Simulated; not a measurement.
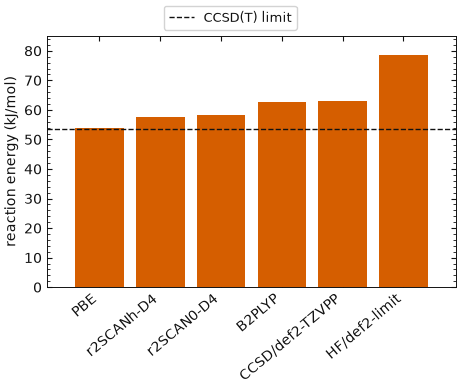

Electronic reaction energy of C₂H₇BO₂ (COB(C)O) + H₂S (S) → C₂H₇BOS (COB(C)S) + H₂O (O) (SMILES in brackets) at several levels (functionals in def2-TZVPP unless a basis is named), isolated molecules at PBE0-D4 triple-zeta geometries, minima by their frequencies, no zero-point or thermal terms. The line is frozen-core CCSD(T) at the basis limit (MP2 extrapolated from triple and quadruple zeta, plus CCSD(T) less MP2 in a smaller set). B2PLYP holds a correlation term that converges slowly with the basis, so part of the distance to the limit is basis error. No dispersion term is added to PBE and B2PLYP. The distance of CCSD/def2-TZVPP to the limit includes basis error. The limit lies 5.3 kJ/mol from CCSD(T)/def2-TZVPP, so the line itself is uncertain by a part of that.

Question: What range do the values span, the line included?

Answer: From 53.5 kJ/mol (CCSD(T) limit) to 78.7 kJ/mol (HF/def2-limit).

Question: Give the values.

Answer:
| level | kJ/mol | less CCSD(T) limit |
| --- | --- | --- |
| PBE | 53.7 | 0.2 |
| r2SCANh-D4 | 57.5 | 3.9 |
| r2SCAN0-D4 | 58.4 | 4.9 |
| B2PLYP | 62.5 | 9.0 |
| CCSD/def2-TZVPP | 62.9 | 9.4 |
| HF/def2-limit | 78.7 | 25.2 |
| CCSD(T) limit | 53.5 | 0.0 |

Known limits of this run: one conformer of each flexible molecule.
